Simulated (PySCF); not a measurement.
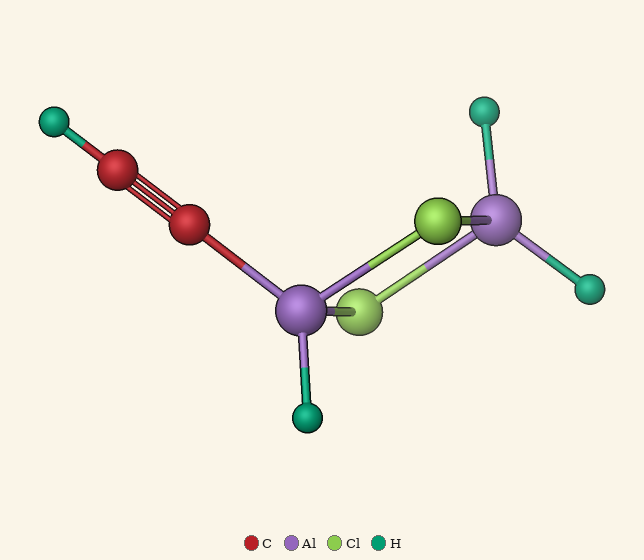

Computed geometry: PBE0-D3(BJ)/def2-SVP optimisation. No frequency run is at hand to confirm it as a minimum. Method: WP04/pcSseg-2, gas phase (PySCF 2.14.0).

> What is the HOMO–LUMO gap?

6.49 eV.

> Estimate the HOMO energy (Kohn–Sham orbital).

−9.18 eV.

> Estimate the dipole moment.

0.46 D.

The WP04/pcSseg-2 NMR shielding run behind this (10 atoms in its input) took 46 s on one thread of Arm Neoverse V1, with a peak memory of 1.2 GiB. The host was shared with other jobs, which can slow a run.
